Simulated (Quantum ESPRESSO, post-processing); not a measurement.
# Si/GaAs(110) interfaces, stepped through the in-plane cubic lattice constant, part 9 of 11

Aim: how the results for Si/GaAs(110) interfaces change with the in-plane cubic lattice constant.

Quantum ESPRESSO 7.5; plane-wave DFT, LDA, GBRV ultrasoft pseudopotentials.

So far. Step 17 (Relaxing cell and ions, 5.644 Å):  The last row is no step: it is a fresh SCF in the final cell with a new plane-wave basis, -0 meV from the row before.

## 19. Variable-cell relaxation, 5.644 Å

System of this step: GaAs, held at a = 5.644 Å in the (110) plane. The structure is orthorhombic, space group Imm2 (No. 44). The conventional cell has a = 3.991 Å, b = 4.002 Å, c = 5.644 Å, α = 90.00°, β = 90.00°, γ = 90.00°. Nearest to Ga lie 4 As at 2.44 to 2.45 Å. Nearest to As lie 4 Ga at 2.44 to 2.45 Å. Farther neighbours are not listed.

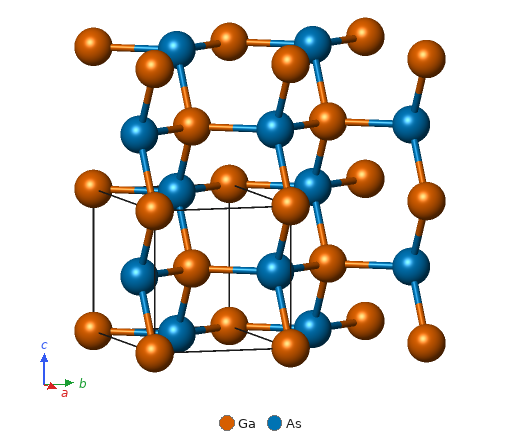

The cell of this step (gallium orange, arsenic blue). 1×2×2 cells are drawn. Some periodic images of atoms are drawn too.

The input, m6.relax.in:

```
&control
  prefix = 'm6.relax'
  outdir = './out'
  pseudo_dir = './pseudo'
  nstep = 70
  forc_conv_thr = 0.0004
  calculation = 'vc-relax'
/
&system
  ibrav = 0
  nat = 4
  ntyp = 2
  ecutwfc = 48
  ecutrho = 240
  occupations = 'smearing'
  smearing = 'fd'
  degauss = 0.002
/
&electrons
  conv_thr = 1e-09
  mixing_beta = 0.4
  electron_maxstep = 120
/
&ions
/
&cell
  cell_dofree = 'z'
  press_conv_thr = 0.4
/
ATOMIC_SPECIES
  Ga  69.7230  ga_lda_v1.4.uspp.F.UPF
  As  74.9216  as_lda_v1.uspp.F.UPF
CELL_PARAMETERS angstrom
  5.64400000000000 0.00000000000000 0.00000000000000
  0.00000000000000 3.99091067301687 0.00000000000000
  0.00000000000000 0.00000000000000 4.00168613183402
ATOMIC_POSITIONS crystal
  Ga  0.000000000000 0.000000000000 0.000000000000
  As  0.250000000000 0.500000000000 0.000000000000
  Ga  0.500000000000 0.500000000000 0.500000000000
  As  0.750000000000 0.000000000000 0.500000000000
K_POINTS automatic
  3 4 4 0 0 0
```

Command:

```sh
$ OMP_NUM_THREADS=1 mpirun -n 4 pw.x -nk 2 -in m6.relax.in > m6.relax.out
```

The log of the run:

```text
[banner, memory and clock lines left out]
Program PWSCF v.7.5 starts
[...]
Message from routine setup:
[...]
number of electrons       =        48.00
     number of Kohn-Sham states=           29
     kinetic-energy cutoff     =      48.0000  Ry
     charge density cutoff     =     240.0000  Ry
[...]
number of k points=    18  Fermi-Dirac smearing, width (Ry)=  0.0020
[...]
Dense  grid:    38241 G-vectors     FFT dimensions: (  54,  40,  40)
[...]
Starting wfcs are   32 randomized atomic wfcs
[...]
estimated scf accuracy    <      13.21777326 Ry
[...]
estimated scf accuracy    <       1.60104197 Ry
[...]
estimated scf accuracy    <       0.15643481 Ry
[...]
estimated scf accuracy    <       0.00311607 Ry
[...]
estimated scf accuracy    <       0.00126241 Ry
[...]
estimated scf accuracy    <       0.00001827 Ry
[...]
estimated scf accuracy    <       0.00000138 Ry
[...]
estimated scf accuracy    <       0.00000026 Ry
[...]
estimated scf accuracy    <       0.00000079 Ry
[...]
estimated scf accuracy    <          1.3E-09 Ry
[...]
the Fermi energy is     7.1857 ev
!    total energy              =    -909.64392394 Ry
     estimated scf accuracy    <          2.1E-10 Ry
     smearing contrib. (-TS)   =      -0.00000745 Ry
     internal energy E=F+TS    =    -909.64391649 Ry
[...]
one-electron contribution =    -814.00192869 Ry
     hartree contribution      =     422.23342997 Ry
     xc contribution           =    -157.76564100 Ry
     ewald contribution        =    -360.10977677 Ry
     convergence has been achieved in  11 iterations
[...]
Total force =     0.001460     Total SCF correction =     0.000007
[...]
estimated scf accuracy    <       0.00000204 Ry
[...]
estimated scf accuracy    <       0.00000033 Ry
[...]
estimated scf accuracy    <       0.00000003 Ry
[...]
estimated scf accuracy    <          5.2E-09 Ry
[...]
the Fermi energy is     7.2249 ev
!    total energy              =    -909.64403821 Ry
     estimated scf accuracy    <          4.1E-10 Ry
     smearing contrib. (-TS)   =      -0.00000567 Ry
     internal energy E=F+TS    =    -909.64403254 Ry
[...]
one-electron contribution =    -813.51757959 Ry
     hartree contribution      =     422.03908269 Ry
     xc contribution           =    -157.77155158 Ry
     ewald contribution        =    -360.39398406 Ry
     convergence has been achieved in   5 iterations
[...]
Total force =     0.000341     Total SCF correction =     0.000064
[...]
estimated scf accuracy    <       0.00000238 Ry
[...]
estimated scf accuracy    <       0.00000036 Ry
[...]
estimated scf accuracy    <       0.00000003 Ry
[...]
estimated scf accuracy    <          5.6E-09 Ry
[...]
estimated scf accuracy    <          4.3E-10 Ry
[...]
estimated scf accuracy    <          4.7E-11 Ry
[...]
the Fermi energy is     7.2684 ev
!    total energy              =    -909.64412116 Ry
     estimated scf accuracy    <          5.3E-12 Ry
     smearing contrib. (-TS)   =      -0.00000421 Ry
     internal energy E=F+TS    =    -909.64411695 Ry
[...]
one-electron contribution =    -812.98428142 Ry
     hartree contribution      =     421.82516309 Ry
     xc contribution           =    -157.77806061 Ry
     ewald contribution        =    -360.70693802 Ry
     convergence has been achieved in   7 iterations
[...]
Total force =     0.001660     Total SCF correction =     0.000004
[...]
estimated scf accuracy    <       0.00000552 Ry
[...]
estimated scf accuracy    <       0.00000081 Ry
[...]
estimated scf accuracy    <       0.00000006 Ry
[...]
estimated scf accuracy    <       0.00000001 Ry
[...]
estimated scf accuracy    <          9.9E-10 Ry
[...]
estimated scf accuracy    <          1.0E-10 Ry
[...]
estimated scf accuracy    <          1.2E-11 Ry
[...]
the Fermi energy is     7.3355 ev
!    total energy              =    -909.64417134 Ry
     estimated scf accuracy    <          2.8E-12 Ry
     smearing contrib. (-TS)   =      -0.00000283 Ry
     internal energy E=F+TS    =    -909.64416851 Ry
[...]
one-electron contribution =    -812.18356893 Ry
     hartree contribution      =     421.50420135 Ry
     xc contribution           =    -157.78786996 Ry
     ewald contribution        =    -361.17693097 Ry
     convergence has been achieved in   8 iterations
[...]
Total force =     0.002419     Total SCF correction =     0.000018
[...]
estimated scf accuracy    <       0.00000011 Ry
[...]
estimated scf accuracy    <       0.00000002 Ry
[...]
estimated scf accuracy    <          1.8E-09 Ry
[...]
estimated scf accuracy    <          3.1E-10 Ry
[...]
estimated scf accuracy    <          1.1E-11 Ry
[...]
the Fermi energy is     7.3419 ev
!    total energy              =    -909.64417617 Ry
     estimated scf accuracy    <          2.6E-12 Ry
     smearing contrib. (-TS)   =      -0.00000283 Ry
     internal energy E=F+TS    =    -909.64417334 Ry
[...]
one-electron contribution =    -812.11917977 Ry
     hartree contribution      =     421.47833563 Ry
     xc contribution           =    -157.78862897 Ry
     ewald contribution        =    -361.21470023 Ry
     convergence has been achieved in   6 iterations
[...]
Total force =     0.001593     Total SCF correction =     0.000012
[...]
estimated scf accuracy    <       0.00000015 Ry
[...]
estimated scf accuracy    <       0.00000004 Ry
[...]
estimated scf accuracy    <          1.6E-09 Ry
[...]
estimated scf accuracy    <          3.1E-11 Ry
[...]
the Fermi energy is     7.3458 ev
!    total energy              =    -909.64417852 Ry
     estimated scf accuracy    <          6.3E-12 Ry
     smearing contrib. (-TS)   =      -0.00000292 Ry
     internal energy E=F+TS    =    -909.64417559 Ry
[...]
one-electron contribution =    -812.09038765 Ry
     hartree contribution      =     421.46673378 Ry
     xc contribution           =    -157.78894814 Ry
     ewald contribution        =    -361.23157359 Ry
     convergence has been achieved in   5 iterations
[...]
Total force =     0.000402     Total SCF correction =     0.000005
[...]
number of electrons       =        48.00
     number of Kohn-Sham states=           29
     kinetic-energy cutoff     =      48.0000  Ry
     charge density cutoff     =     240.0000  Ry
[...]
number of k points=    18  Fermi-Dirac smearing, width (Ry)=  0.0020
[...]
Dense  grid:    37805 G-vectors     FFT dimensions: (  54,  40,  40)
[...]
Starting wfcs are   32 randomized atomic wfcs
[...]
estimated scf accuracy    <      14.51939470 Ry
[...]
estimated scf accuracy    <       2.03615309 Ry
[...]
estimated scf accuracy    <       0.21577439 Ry
[...]
estimated scf accuracy    <       0.00305902 Ry
[...]
estimated scf accuracy    <       0.00100681 Ry
[...]
estimated scf accuracy    <       0.00016840 Ry
[...]
estimated scf accuracy    <       0.00000035 Ry
[...]
estimated scf accuracy    <       0.00000212 Ry
[...]
estimated scf accuracy    <       0.00000076 Ry
[...]
estimated scf accuracy    <          1.9E-09 Ry
[...]
estimated scf accuracy    <          5.7E-10 Ry
[...]
estimated scf accuracy    <          2.2E-11 Ry
[...]
the Fermi energy is     7.3458 ev
!    total energy              =    -909.64407847 Ry
     estimated scf accuracy    <          6.0E-13 Ry
     smearing contrib. (-TS)   =      -0.00000292 Ry
     internal energy E=F+TS    =    -909.64407555 Ry
[...]
one-electron contribution =    -812.09029617 Ry
     hartree contribution      =     421.46678953 Ry
     xc contribution           =    -157.78899532 Ry
     ewald contribution        =    -361.23157359 Ry
     convergence has been achieved in  13 iterations
[...]
Total force =     0.000399     Total SCF correction =     0.000000
[...]
```

Wall time 72 s (4 MPI ranks of Arm Neoverse V1, shared host); peak memory 0.37 GiB.

Step by step:

| step | energy less that of the first step (eV) | largest force (eV/Å) | volume (Å³) |
| --- | --- | --- | --- |
| 1 | 0.0000 | 0.0188 | 90.14 |
| 2 | -0.0016 | 0.0044 | 89.92 |
| 3 | -0.0027 | 0.0213 | 89.69 |
| 4 | -0.0034 | 0.0311 | 89.34 |
| 5 | -0.0034 | 0.0205 | 89.31 |
| 6 | -0.0035 | 0.0052 | 89.30 |
| 7 | -0.0021 | 0.0051 | 89.30 |

| cell as run | before | after | change |
| --- | --- | --- | --- |
| a (Å) | 5.644 | 5.644 | +0.0 % |
| b (Å) | 3.991 | 3.991 | -0.0 % |
| c (Å) | 4.002 | 3.965 | -0.9 % |
| volume (Å³/atom) | 22.53 | 22.32 | -0.9 % |

 The last row is no step: it is a fresh SCF in the final cell with a new plane-wave basis, +1 meV from the row before.

Numbers from this step:

| Quantity | Value |
| --- | --- |
| free energy | -12376.3382 eV |
| Fermi energy | 7.346 eV |

## 20. SCF with pw.x, 5.644 Å

The input, m6.bulk.in:

```
&control
  prefix = 'm6.bulk'
  outdir = './out'
  pseudo_dir = './pseudo'
  calculation = 'scf'
  tprnfor = .true.
/
&system
  ibrav = 0
  nat = 4
  ntyp = 2
  ecutwfc = 40
  ecutrho = 200
  occupations = 'smearing'
  smearing = 'fd'
  degauss = 0.002
  nbnd = 28
/
&electrons
  conv_thr = 1e-09
  mixing_beta = 0.4
  electron_maxstep = 120
/
ATOMIC_SPECIES
  Ga  69.7230  ga_lda_v1.4.uspp.F.UPF
  As  74.9216  as_lda_v1.uspp.F.UPF
CELL_PARAMETERS angstrom
  5.64400000000000 0.00000000000000 0.00000000000000
  0.00000000000000 3.99091067300000 0.00000000000000
  0.00000000000000 0.00000000000000 3.96452152800000
ATOMIC_POSITIONS crystal
  Ga  0.000413137100 0.000000000000 0.000000000000
  As  0.249586851800 0.500000000000 0.000000000000
  Ga  0.500413156100 0.500000000000 0.500000000000
  As  0.749586855100 0.000000000000 0.500000000000
K_POINTS automatic
  6 8 8 0 0 0
```

Command:

```sh
$ OMP_NUM_THREADS=1 mpirun -n 4 pw.x -nk 4 -in m6.bulk.in > m6.bulk.out
```

The log of the run:

```text
[banner, memory and clock lines left out]
Program PWSCF v.7.5 starts
[...]
Message from routine setup:
[...]
number of electrons       =        48.00
     number of Kohn-Sham states=           28
     kinetic-energy cutoff     =      40.0000  Ry
     charge density cutoff     =     200.0000  Ry
[...]
number of k points=   100  Fermi-Dirac smearing, width (Ry)=  0.0020
[...]
Dense  grid:    28741 G-vectors     FFT dimensions: (  50,  36,  36)
[...]
Starting wfcs are   32 randomized atomic wfcs
[...]
estimated scf accuracy    <      13.09239065 Ry
[...]
estimated scf accuracy    <       1.56208465 Ry
[...]
estimated scf accuracy    <       0.15291922 Ry
[...]
estimated scf accuracy    <       0.00692517 Ry
[...]
estimated scf accuracy    <       0.00028112 Ry
[...]
estimated scf accuracy    <       0.00004838 Ry
[...]
estimated scf accuracy    <       0.00001146 Ry
[...]
estimated scf accuracy    <       0.00000166 Ry
[...]
estimated scf accuracy    <       0.00000008 Ry
[...]
estimated scf accuracy    <       0.00000003 Ry
[...]
estimated scf accuracy    <          6.7E-09 Ry
[...]
the Fermi energy is     7.3338 ev
!    total energy              =    -909.64883496 Ry
     estimated scf accuracy    <          1.4E-10 Ry
     smearing contrib. (-TS)   =      -0.00000036 Ry
     internal energy E=F+TS    =    -909.64883460 Ry
[...]
one-electron contribution =    -812.10446753 Ry
     hartree contribution      =     421.47259156 Ry
     xc contribution           =    -157.78538506 Ry
     ewald contribution        =    -361.23157358 Ry
     convergence has been achieved in  12 iterations
[...]
Total force =     0.000328     Total SCF correction =     0.000001
[...]
```

Elapsed: 37 s, on 4 MPI ranks; peak memory 0.42 GiB; 2.5 min of CPU time.

This step gave:

| Item | Value |
| --- | --- |
| free energy | -12376.4029 eV |
| Fermi energy | 7.334 eV |
| valence top, on the run's zero | 7.155 eV |
| conduction bottom, on the run's zero | 7.500 eV |
| gap by band count | 0.3443 eV |

## 21. Ground state, 5.644 Å

System of this step: Si/GaAs(110) superlattice, 6 + 6 layers, a = 5.644 Å in the plane. The cell holds 24 atoms: 12 Si, 6 Ga and 6 As. Cell: a = 5.644 Å, b = 3.991 Å, c = 23.181 Å, α = 90.0°, β = 90.0°, γ = 90.0°. The structure's axis is c.

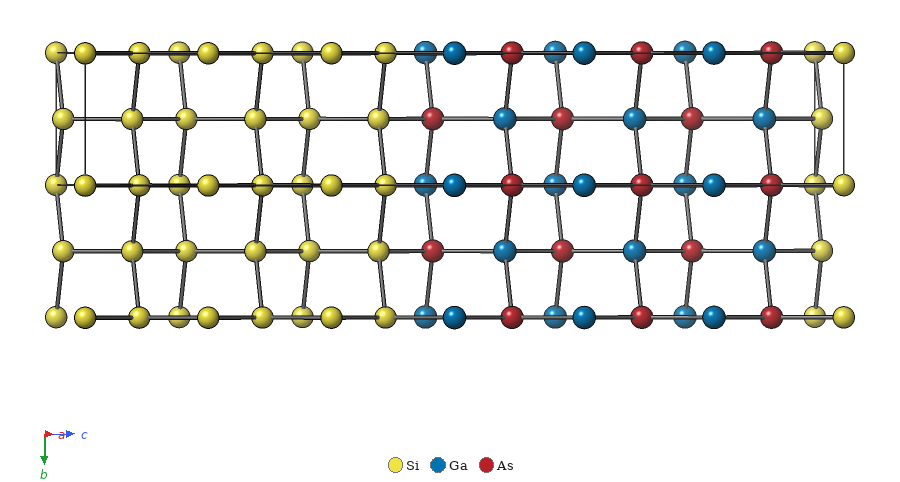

The cell of this step (silicon yellow, gallium blue, arsenic red). 1×2×1 cells are drawn. Some periodic images of atoms are drawn too.

The input, m6.scf.in:

```
&control
  prefix = 'm6.scf'
  outdir = './out'
  pseudo_dir = './pseudo'
  calculation = 'scf'
  tprnfor = .true.
/
&system
  ibrav = 0
  nat = 24
  ntyp = 3
  ecutwfc = 40
  ecutrho = 200
  occupations = 'smearing'
  smearing = 'fd'
  degauss = 0.002
/
&electrons
  conv_thr = 1e-08
  mixing_beta = 0.4
  electron_maxstep = 160
  mixing_mode = 'TF'
  mixing_ndim = 12
/
ATOMIC_SPECIES
  Si  28.0850  si_lda_v1.uspp.F.UPF
  Ga  69.7230  ga_lda_v1.4.uspp.F.UPF
  As  74.9216  as_lda_v1.uspp.F.UPF
CELL_PARAMETERS angstrom
  5.64400000000000 0.00000000000000 0.00000000000000
  0.00000000000000 3.99091067300000 0.00000000000000
  0.00000000000000 0.00000000000000 23.18123258100000
ATOMIC_POSITIONS crystal
  Si  0.003100976300 0.000000000000 0.000000000000
  Si  0.246899026700 0.500000000000 0.000000000000
  Si  0.503100973300 0.500000000000 0.081155218685
  Si  0.746899023700 0.000000000000 0.081155218685
  Si  0.003100976300 0.000000000000 0.162310437370
  Si  0.246899026700 0.500000000000 0.162310437370
  Si  0.503100973300 0.500000000000 0.243465656055
  Si  0.746899023700 0.000000000000 0.243465656055
  Si  0.003100976300 0.000000000000 0.324620874740
  Si  0.246899026700 0.500000000000 0.324620874740
  Si  0.503100973300 0.500000000000 0.405776093425
  Si  0.746899023700 0.000000000000 0.405776093425
  Ga  0.000413137100 0.000000000000 0.486931312110
  As  0.249586851800 0.500000000000 0.486931312110
  Ga  0.500413156100 0.500000000000 0.572442760092
  As  0.749586855100 0.000000000000 0.572442760092
  Ga  0.000413137100 0.000000000000 0.657954208074
  As  0.249586851800 0.500000000000 0.657954208074
  Ga  0.500413156100 0.500000000000 0.743465656055
  As  0.749586855100 0.000000000000 0.743465656055
  Ga  0.000413137100 0.000000000000 0.828977104037
  As  0.249586851800 0.500000000000 0.828977104037
  Ga  0.500413156100 0.500000000000 0.914488552018
  As  0.749586855100 0.000000000000 0.914488552018
K_POINTS automatic
  4 6 1 0 0 0
```

Command:

```sh
$ OMP_NUM_THREADS=1 mpirun -n 4 pw.x -nk 2 -in m6.scf.in > m6.scf.out
```

The log of the run:

```text
[banner, memory and clock lines left out]
Program PWSCF v.7.5 starts
[...]
Message from routine setup:
[...]
number of electrons       =       192.00
     number of Kohn-Sham states=          115
     kinetic-energy cutoff     =      40.0000  Ry
     charge density cutoff     =     200.0000  Ry
[...]
number of k points=    12  Fermi-Dirac smearing, width (Ry)=  0.0020
[...]
Dense  grid:   168109 G-vectors     FFT dimensions: (  50,  36, 200)
[...]
Starting wfcs are  144 randomized atomic wfcs
[...]
negative rho (up, down):  3.546E-02 0.000E+00
[...]
estimated scf accuracy    <    1735.28047225 Ry
[...]
negative rho (up, down):  6.466E-01 0.000E+00
[...]
estimated scf accuracy    <    1220.24037107 Ry
[...]
negative rho (up, down):  4.352E-02 0.000E+00
[...]
estimated scf accuracy    <      68.53769114 Ry
[...]
negative rho (up, down):  1.856E-03 0.000E+00
[...]
estimated scf accuracy    <       4.39686430 Ry
[...]
negative rho (up, down):  1.022E-01 0.000E+00
[...]
estimated scf accuracy    <       6.61162883 Ry
[...]
negative rho (up, down):  1.665E-02 0.000E+00
[...]
estimated scf accuracy    <       5.73315990 Ry
[...]
estimated scf accuracy    <       0.58859134 Ry
[...]
estimated scf accuracy    <       0.03778648 Ry
[...]
estimated scf accuracy    <       0.02067166 Ry
[...]
estimated scf accuracy    <       0.00462853 Ry
[...]
estimated scf accuracy    <       0.00231215 Ry
[...]
estimated scf accuracy    <       0.00012295 Ry
[...]
estimated scf accuracy    <       0.00004921 Ry
[...]
estimated scf accuracy    <       0.00002225 Ry
[...]
estimated scf accuracy    <       0.00001693 Ry
[...]
estimated scf accuracy    <       0.00000572 Ry
[...]
estimated scf accuracy    <       0.00000536 Ry
[...]
estimated scf accuracy    <       0.00000235 Ry
[...]
estimated scf accuracy    <       0.00000191 Ry
[...]
estimated scf accuracy    <       0.00000028 Ry
[...]
estimated scf accuracy    <       0.00000004 Ry
[...]
estimated scf accuracy    <       0.00000002 Ry
[...]
the Fermi energy is     6.7644 ev
!    total energy              =   -2844.43112073 Ry
     estimated scf accuracy    <          2.9E-09 Ry
     smearing contrib. (-TS)   =      -0.00002527 Ry
     internal energy E=F+TS    =   -2844.43109547 Ry
[...]
one-electron contribution =   -4857.12853278 Ry
     hartree contribution      =    2493.05694173 Ry
     xc contribution           =    -524.65473332 Ry
     ewald contribution        =      44.29522891 Ry
     convergence has been achieved in  23 iterations
[...]
Total force =     0.049419     Total SCF correction =     0.000199
[...]
```

Run time: 7.7 min. Hardware: 4 MPI ranks; peak memory 1.5 GiB; 31 min of CPU time.

Numbers from this step:

```
free energy             : -38700.4569 eV
energy at zero smearing : -38700.4568 eV
Fermi energy            : 6.764 eV
```

## 22. The line-up

Read from the output:

| Quantity | Value |
| --- | --- |
| mean potential in the stack, first crystal | 2.030 eV |
| valence top over the bulk's mean potential, first crystal | 4.579 eV |
| conduction bottom over the bulk's mean potential, first crystal | 4.707 eV |
| slope of the running mean in the stack, first crystal | -0.002074 eV/Å |
| period along the stack, first crystal | 3.763 Å |
| mean potential in the stack, second crystal | 8.826 eV |
| valence top over the bulk's mean potential, second crystal | -2.464 eV |
| conduction bottom over the bulk's mean potential, second crystal | -2.119 eV |
| slope of the running mean in the stack, second crystal | 0.002406 eV/Å |
| period along the stack, second crystal | 3.965 Å |

(Part 9 of 11 ends here.)

[Logs are printed without paths, hosts, clocks, repeated set-up lines and the standing remarks that a program may print on its own settings, such as how far it seeks lower states.]

[Hosts, paths, dates, database ids (printed as entryN), source tags and the programs' standing remarks are cut or masked in the printed files.]

[Maps of the electrostatic potential energy from the unnamed code leave out the sawtooth potential of an applied field or a dipole correction, so their vacuum need not be flat; planar profiles and work functions include it.]
